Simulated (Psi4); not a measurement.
# C$_{6}$H$_{8}$: energy and gradient calculation

System: C$_{6}$H$_{8}$, multiplicity 3.
Method: B3LYP/6-31G*, UKS (Psi4 1.11).

The geometry is that of the parent species in another charge or spin state. The geometry comes from this level: PBE0-D4/def2-TZVP.

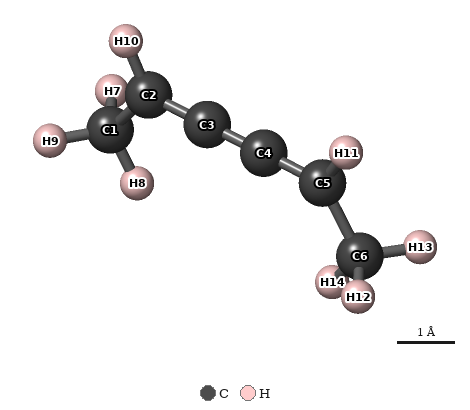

The structure as given in the input (ball-and-stick view, seen at a tilt; atoms are numbered from 1 in the order of the input). Bond lengths as drawn: C–C 1.26 to 1.49 Å and C–H 1.09 Å.

Summary:

```csv
quantity,value
outcome,converged
total energy,−233.262509 hartree
basis functions,100
largest force,8.942 eV/Å
⟨S²⟩,2.006
dipole moment,0.38 D
hardware,"1 thread of Intel Xeon @ 2.50GHz (Skylake/Cascade Lake), 160 GiB of memory available, shared host"
wall time,82 s
peak memory,1.3 GiB
```

Input (c6h8_ase.py):
```python
import numpy as np
from ase.calculators.psi4 import Psi4
from ase import Atoms

atoms = Atoms(['C', 'C', 'C', 'C', 'C', 'C', 'H', 'H', 'H', 'H', 'H', 'H', 'H', 'H'], positions=[
    [2.751990, 0.646710, 0.298930],
    [1.919740, -0.574760, 0.509220],
    [0.624820, -0.643510, 0.299360],
    [-0.621200, -0.706280, 0.096480],
    [-1.916160, -0.768100, -0.115310],
    [-2.754700, 0.369300, -0.597000],
    [3.542990, 0.454950, -0.433430],
    [2.147980, 1.482550, -0.053250],
    [3.247990, 0.942290, 1.229210],
    [2.432070, -1.468470, 0.862190],
    [-2.423610, -1.713320, 0.071340],
    [-3.545420, 0.600070, 0.124330],
    [-3.251290, 0.112860, -1.538510],
    [-2.155190, 1.265720, -0.753570],
])
calc = Psi4(atoms=atoms, method='b3lyp', basis='6-31G*', memory='2200MB', num_threads=1, charge=0, multiplicity=3, label='psi4-calc', reference='uks')
calc.psi4.set_options({'puream': True, 'e_convergence': 1e-09, 'd_convergence': 1e-08, 'scf_type': 'pk', 'dft_radial_points': 99, 'dft_spherical_points': 590, 'maxiter': 100})
atoms.calc = calc

forces = atoms.get_forces()
print(f'energy: {atoms.get_potential_energy():.6f} eV')
print('forces / eV A^-1')
print(np.round(forces, 5))
```

Command:
```bash
python c6h8_ase.py
```

What the program printed:
```
gradient() will perform analytic gradient computation.

   => Loading Basis Set <=

    Name: 6-31G*
    Role: ORBITAL
    Keyword: BASIS

         ---------------------------------------------------------
                                   SCF
                              UKS Reference
                        1 Threads,   2098 MiB Core
         ---------------------------------------------------------

  ==> Geometry <==

    Molecular point group: c1
    Full point group: C1

    Geometry (in Angstrom), charge = 0, multiplicity = 3:

       Center              X                  Y                   Z               Mass
    ------------   -----------------  -----------------  -----------------  -----------------
         C            2.751373420677     0.876903749645     0.231425041474    12.000000000000
         C            1.919123420677    -0.344566250355     0.441715041474    12.000000000000
         C            0.624203420677    -0.413316250355     0.231855041474    12.000000000000
         C           -0.621816579323    -0.476086250355     0.028975041474    12.000000000000
         C           -1.916776579323    -0.537906250355    -0.182814958526    12.000000000000
         C           -2.755316579323     0.599493749645    -0.664504958526    12.000000000000
         H            3.542373420677     0.685143749645    -0.500934958526     1.007825032230
         H            2.147363420677     1.712743749645    -0.120754958526     1.007825032230
         H            3.247373420677     1.172483749645     1.161705041474     1.007825032230
         H            2.431453420677    -1.238276250355     0.794685041474     1.007825032230
         H           -2.424226579323    -1.483126250355     0.003835041474     1.007825032230
         H           -3.546036579323     0.830263749645     0.056825041474     1.007825032230
         H           -3.251906579323     0.343053749645    -1.606014958526     1.007825032230
         H           -2.155806579323     1.495913749645    -0.821074958526     1.007825032230

  Running in c1 symmetry.

  Rotational constants: A =      0.42411  B =      0.04677  C =      0.04279 [cm^-1]
  Rotational constants: A =  12714.53911  B =   1402.02961  C =   1282.73866 [MHz]
  Nuclear repulsion =  191.198299632381037

  Charge       = 0
  Multiplicity = 3
  Electrons    = 44
  Nalpha       = 23
  Nbeta        = 21

  ==> Algorithm <==

  SCF Algorithm Type is PK.
  DIIS enabled.
  MOM disabled.
  Fractional occupation disabled.
  Guess Type is SAD.
  Energy threshold   = 1.00e-09
  Density threshold  = 1.00e-08
  Integral threshold = 1.00e-12

  ==> Primary Basis <==

  Basis Set: 6-31G*
    Blend: 6-31G*
    Number of shells: 52
    Number of basis functions: 100
    Number of Cartesian functions: 106
    Spherical Harmonics?: true
    Max angular momentum: 2

  ==> DFT Potential <==

   => LibXC <=

    Version 7.1.2

   => Composite Functional: B3LYP <=

    B3LYP Hyb-GGA Exchange-Correlation Functional

    Deriv               =              1
    GGA                 =           TRUE
    Meta                =          FALSE

    Exchange Hybrid     =           TRUE
    MP2 Hybrid          =          FALSE

   => Exchange Functionals <=

    0.0800   Slater exchange
    0.7200         Becke 88

   => Exact (HF) Exchange <=

    0.2000               HF

   => Correlation Functionals <=

    0.1900   Vosko, Wilk & Nusair (VWN5_RPA)
    0.8100   Lee, Yang & Parr

   => LibXC Density Thresholds  <==

    XC_HYB_GGA_XC_B3LYP:  1.00E-15

   => Molecular Quadrature <=

    Radial Scheme          =       TREUTLER
    Pruning Scheme         =           NONE
    Nuclear Scheme         =       TREUTLER

    Blocking Scheme        =         OCTREE
    BS radius alpha        =              1
    Pruning alpha          =              1
    Radial Points          =             99
    Spherical Points       =            590
    Total Points           =         764214
    Total Blocks           =           5387
    Max Points             =            256
    Max Functions          =             96
    Weights Tolerance      =       1.00E-15

  ==> Integral Setup <==

  Using in-core PK algorithm.
   Calculation information:
      Number of atoms:                  14
      Number of AO shells:              52
      Number of primitives:            122
      Number of atomic orbitals:       106
      Number of basis functions:       100

      Integral cutoff                 1.00e-12
      Number of threads:                 1

  Performing in-core PK
  Using 25507550 doubles for integral storage.
  We computed 734398 shell quartets total.
  Whereas there are 950131 unique shell quartets.

  ==> DiskJK: Disk-Based J/K Matrices <==

    J tasked:                  Yes
    K tasked:                  Yes
    wK tasked:                  No
    Memory [MiB]:              762
    Schwarz Cutoff:          1E-12

  Cached 50.0% of DFT collocation blocks in 0.775 [GiB].

  Minimum eigenvalue in the overlap matrix is 1.8395089425E-04.
  Reciprocal condition number of the overlap matrix is 3.7281427391E-05.
    Using symmetric orthogonalization.

  ==> Pre-Iterations <==

  SCF Guess: Superposition of Atomic Densities via on-the-fly atomic UHF (no occupation information).

   -------------------------
    Irrep   Nso     Nmo
   -------------------------
     A        100     100
   -------------------------
    Total     100     100
   -------------------------

  ==> Iterations <==

                        Total Energy        Delta E     RMS |[F,P]|

   @UKS iter SAD:  -232.56124467178071   -2.32561e+02   0.00000e+00
   @UKS iter   1:  -232.85758619087042   -2.96342e-01   8.25853e-03 DIIS/ADIIS
   @UKS iter   2:  -232.87568972376198   -1.81035e-02   8.16859e-03 DIIS/ADIIS
   @UKS iter   3:  -233.26069614283156   -3.85006e-01   5.59419e-04 DIIS/ADIIS
   @UKS iter   4:  -233.26200346483174   -1.30732e-03   2.87608e-04 DIIS/ADIIS
   @UKS iter   5:  -233.26247111415699   -4.67649e-04   6.93515e-05 DIIS
   @UKS iter   6:  -233.26250475294341   -3.36388e-05   1.98537e-05 DIIS
   @UKS iter   7:  -233.26250811304990   -3.36011e-06   1.11629e-05 DIIS
   @UKS iter   8:  -233.26250881370188   -7.00652e-07   4.29929e-06 DIIS
   @UKS iter   9:  -233.26250879264282    2.10591e-08   4.89751e-06 DIIS
   @UKS iter  10:  -233.26250892447115   -1.31828e-07   4.56495e-07 DIIS
   @UKS iter  11:  -233.26250892613885   -1.66770e-09   7.64829e-08 DIIS
   @UKS iter  12:  -233.26250892621945   -8.06040e-11   1.75872e-08 DIIS
   @UKS iter  13:  -233.26250892622323   -3.78009e-12   6.05166e-09 DIIS
  Energy and wave function converged.

  ==> Post-Iterations <==

   Electrons on quadrature grid:
      Nalpha   =   23.0000008110 ; deviation = 8.110e-07
      Nbeta    =   21.0000008366 ; deviation = 8.366e-07
      Ntotal   =   44.0000016477 ; deviation = 1.648e-06

   @Spin Contamination Metric:   5.586612155E-03
   @S^2 Expected:                2.000000000E+00
   @S^2 Observed:                2.005586612E+00
   @S   Expected:                1.000000000E+00
   @S   Observed:                1.000000000E+00

    Orbital Energies [Eh]
    ---------------------

    Alpha Occupied:

       1A    -10.191260     2A    -10.191251     3A    -10.177113
       4A    -10.176582     5A    -10.176578     6A    -10.175782
       7A     -0.816544     8A     -0.792526     9A     -0.714524
      10A     -0.668105    11A     -0.608979    12A     -0.497514
      13A     -0.479839    14A     -0.426606    15A     -0.422033
      16A     -0.421513    17A     -0.418537    18A     -0.376090
      19A     -0.375792    20A     -0.340013    21A     -0.256222
      22A     -0.240451    23A     -0.111385

    Alpha Virtual:

      24A      0.035486    25A      0.121875    26A      0.136548
      27A      0.144841    28A      0.144908    29A      0.153467
      30A      0.167674    31A      0.168473    32A      0.170637
      33A      0.177751    34A      0.261283    35A      0.288421
      36A      0.330565    37A      0.408934    38A      0.410588
      39A      0.447639    40A      0.503169    41A      0.538639
      42A      0.544117    43A      0.571096    44A      0.581163
      45A      0.613897    46A      0.615419    47A      0.639762
      48A      0.666789    49A      0.667242    50A      0.739954
      51A      0.757351    52A      0.767125    53A      0.789666
      54A      0.824589    55A      0.872434    56A      0.885052
      57A      0.892030    58A      0.901510    59A      0.917323
      60A      0.923315    61A      0.951262    62A      0.952489
      63A      0.995252    64A      1.076401    65A      1.145882
      66A      1.207704    67A      1.210391    68A      1.290399
      69A      1.323427    70A      1.340384    71A      1.448642
      72A      1.461790    73A      1.571496    74A      1.618889
      75A      1.618989    76A      1.634925    77A      1.701072
      78A      1.815508    79A      1.833968    80A      1.906023
      81A      1.907839    82A      1.949964    83A      1.980183
      84A      2.028205    85A      2.090664    86A      2.121865
      87A      2.198676    88A      2.208740    89A      2.272951
      90A      2.307903    91A      2.327374    92A      2.344164
      93A      2.442689    94A      2.477227    95A      2.558235
      96A      2.712301    97A      2.975434    98A      2.995538
      99A      3.191522   100A      3.649392

    Beta Occupied:

       1A    -10.179433     2A    -10.179432     3A    -10.177303
       4A    -10.177300     5A    -10.174416     6A    -10.173101
       7A     -0.794148     8A     -0.770686     9A     -0.706503
      10A     -0.656619    11A     -0.590891    12A     -0.487508
      13A     -0.472509    14A     -0.413638    15A     -0.410098
      16A     -0.408738    17A     -0.406667    18A     -0.373258
      19A     -0.372804    20A     -0.289385    21A     -0.236872

    Beta Virtual:

      22A     -0.132231    23A      0.014513    24A      0.038038
      25A      0.123883    26A      0.138211    27A      0.148691
      28A      0.160070    29A      0.166346    30A      0.176282
      31A      0.176319    32A      0.176511    33A      0.214878
      34A      0.269533    35A      0.297326    36A      0.343969
      37A      0.415215    38A      0.417429    39A      0.454694
      40A      0.529020    41A      0.542809    42A      0.568373
      43A      0.582872    44A      0.591843    45A      0.621472
      46A      0.643747    47A      0.649209    48A      0.669767
      49A      0.708760    50A      0.743795    51A      0.768645
      52A      0.778316    53A      0.806879    54A      0.831416
      55A      0.879705    56A      0.894217    57A      0.900870
      58A      0.910199    59A      0.920049    60A      0.925671
      61A      0.956734    62A      0.956788    63A      1.012416
      64A      1.096634    65A      1.157512    66A      1.218386
      67A      1.225342    68A      1.323638    69A      1.327516
      70A      1.344380    71A      1.476685    72A      1.487293
      73A      1.586366    74A      1.625772    75A      1.636669
      76A      1.638087    77A      1.743326    78A      1.819608
      79A      1.850228    80A      1.915630    81A      1.925593
      82A      1.958249    83A      2.007711    84A      2.043323
      85A      2.109649    86A      2.138644    87A      2.211504
      88A      2.231602    89A      2.292293    90A      2.333797
      91A      2.341859    92A      2.376155    93A      2.457261
      94A      2.503446    95A      2.566119    96A      2.720711
      97A      2.986222    98A      3.028920    99A      3.197398
     100A      3.657093

    Final Occupation by Irrep:
              A
    DOCC [    21 ]
    SOCC [     2 ]
    NA   [    23 ]
    NB   [    21 ]

  @UKS Final Energy:  -233.26250892622323

   => Energetics <=

    Nuclear Repulsion Energy =            191.1982996323810369
    One-Electron Energy =                -690.7103848573490268
    Two-Electron Energy =                 295.0355683214010014
    DFT Exchange-Correlation Energy =     -28.7859920226562025
    Empirical Dispersion Energy =           0.0000000000000000
    VV10 Nonlocal Energy =                  0.0000000000000000
    Total Energy =                       -233.2625089262232336

  UHF NO Occupations:
  HONO-2 :   21  A 1.9992566
  HONO-1 :   22  A 1.0000000
  HONO-0 :   23  A 1.0000000
  LUNO+0 :   24  A 0.0007434
  LUNO+1 :   25  A 0.0007339
  LUNO+2 :   26  A 0.0005166
  LUNO+3 :   27  A 0.0002430

Computation Completed

Properties will be evaluated at   0.000000,   0.000000,   0.000000 [a0]

Properties computed using the SCF density matrix

 Multipole Moments:

 ------------------------------------------------------------------------------------
     Multipole            Electronic (a.u.)      Nuclear  (a.u.)        Total (a.u.)
 ------------------------------------------------------------------------------------

 L = 1.  Multiply by 2.5417464519 to convert [e a0] to [Debye]
 Dipole X            :          0.0084282           -0.0088241           -0.0003958
 Dipole Y            :         -3.1529524            3.2982051            0.1452528
 Dipole Z            :          0.9246787           -0.9672151           -0.0425364
 Magnitude           :                                                    0.1513535

 ------------------------------------------------------------------------------------

	total time  =         63 seconds =       1.05 minutes

         ------------------------------------------------------------
                                   SCF GRAD
         ------------------------------------------------------------

  ==> Geometry <==

    Molecular point group: c1
    Full point group: C1

    Geometry (in Angstrom), charge = 0, multiplicity = 3:

       Center              X                  Y                   Z               Mass
    ------------   -----------------  -----------------  -----------------  -----------------
         C            2.751373420677     0.876903749645     0.231425041474    12.000000000000
         C            1.919123420677    -0.344566250355     0.441715041474    12.000000000000
         C            0.624203420677    -0.413316250355     0.231855041474    12.000000000000
         C           -0.621816579323    -0.476086250355     0.028975041474    12.000000000000
         C           -1.916776579323    -0.537906250355    -0.182814958526    12.000000000000
         C           -2.755316579323     0.599493749645    -0.664504958526    12.000000000000
         H            3.542373420677     0.685143749645    -0.500934958526     1.007825032230
         H            2.147363420677     1.712743749645    -0.120754958526     1.007825032230
         H            3.247373420677     1.172483749645     1.161705041474     1.007825032230
         H            2.431453420677    -1.238276250355     0.794685041474     1.007825032230
         H           -2.424226579323    -1.483126250355     0.003835041474     1.007825032230
         H           -3.546036579323     0.830263749645     0.056825041474     1.007825032230
         H           -3.251906579323     0.343053749645    -1.606014958526     1.007825032230
         H           -2.155806579323     1.495913749645    -0.821074958526     1.007825032230

  Nuclear repulsion =  191.198299632381037

  ==> Basis Set <==

  Basis Set: 6-31G*
    Blend: 6-31G*
    Number of shells: 52
    Number of basis functions: 100
    Number of Cartesian functions: 106
    Spherical Harmonics?: true
    Max angular momentum: 2

  ==> DirectJKGrad: Integral-Direct SCF Gradients <==

    Gradient:                    1
    J tasked:                  Yes
    K tasked:                  Yes
    wK tasked:                  No
    Integrals threads:           1
    Schwarz Cutoff:          1E-12

  ==> DFT Potential <==

   => LibXC <=

    Version 7.1.2

   => Composite Functional: B3LYP <=

    B3LYP Hyb-GGA Exchange-Correlation Functional

    Deriv               =              1
    GGA                 =           TRUE
    Meta                =          FALSE

    Exchange Hybrid     =           TRUE
    MP2 Hybrid          =          FALSE

   => Exchange Functionals <=

    0.0800   Slater exchange
    0.7200         Becke 88

   => Exact (HF) Exchange <=

    0.2000               HF

   => Correlation Functionals <=

    0.1900   Vosko, Wilk & Nusair (VWN5_RPA)
    0.8100   Lee, Yang & Parr

   => LibXC Density Thresholds  <==

    XC_HYB_GGA_XC_B3LYP:  1.00E-15

   => Molecular Quadrature <=

    Radial Scheme          =       TREUTLER
    Pruning Scheme         =           NONE
    Nuclear Scheme         =       TREUTLER

    Blocking Scheme        =         OCTREE
    BS radius alpha        =              1
    Pruning alpha          =              1
    Radial Points          =             99
    Spherical Points       =            590
    Total Points           =         764214
    Total Blocks           =           5387
    Max Points             =            256
    Max Functions          =             96
    Weights Tolerance      =       1.00E-15

  -Total Gradient:
     Atom            X                  Y                   Z
    ------   -----------------  -----------------  -----------------
       1        0.001557706219     0.001383987435    -0.000108833213
       2       -0.102577578938    -0.000450159664    -0.018092986505
       3        0.171426817278     0.007335493729     0.028296295849
       4       -0.171415778395    -0.009941910295    -0.027526818518
       5        0.102549351922     0.009897107837     0.015321245686
       6       -0.001569693691     0.001213853149    -0.000652937917
       7       -0.003729101844    -0.000836413519     0.002377623160
       8        0.000925071949    -0.002344837457     0.000850620187
       9       -0.002832957062    -0.002293012781    -0.002624364610
      10       -0.002897822607     0.000319692138    -0.000623760849
      11        0.002896954356     0.000620800011     0.000347455890
      12        0.003736750621    -0.001972770204    -0.001555321715
      13        0.002840067237    -0.000495985968     0.003438537054
      14       -0.000909785885    -0.002436328960     0.000553387140

	total time  =         16 seconds =       0.27 minutes
```

Standard output:
```
energy: -6347.396175 eV
forces / eV A^-1
[[-8.01000e-02 -7.11700e-02  5.60000e-03]
 [ 5.27475e+00  2.31500e-02  9.30380e-01]
 [-8.81512e+00 -3.77210e-01 -1.45505e+00]
 [ 8.81455e+00  5.11230e-01  1.41549e+00]
 [-5.27330e+00 -5.08930e-01 -7.87850e-01]
 [ 8.07200e-02 -6.24200e-02  3.35800e-02]
 [ 1.91760e-01  4.30100e-02 -1.22260e-01]
 [-4.75700e-02  1.20580e-01 -4.37400e-02]
 [ 1.45680e-01  1.17910e-01  1.34950e-01]
 [ 1.49010e-01 -1.64400e-02  3.20800e-02]
 [-1.48970e-01 -3.19200e-02 -1.78700e-02]
 [-1.92150e-01  1.01440e-01  7.99800e-02]
 [-1.46040e-01  2.55000e-02 -1.76820e-01]
 [ 4.67800e-02  1.25280e-01 -2.84600e-02]]
```
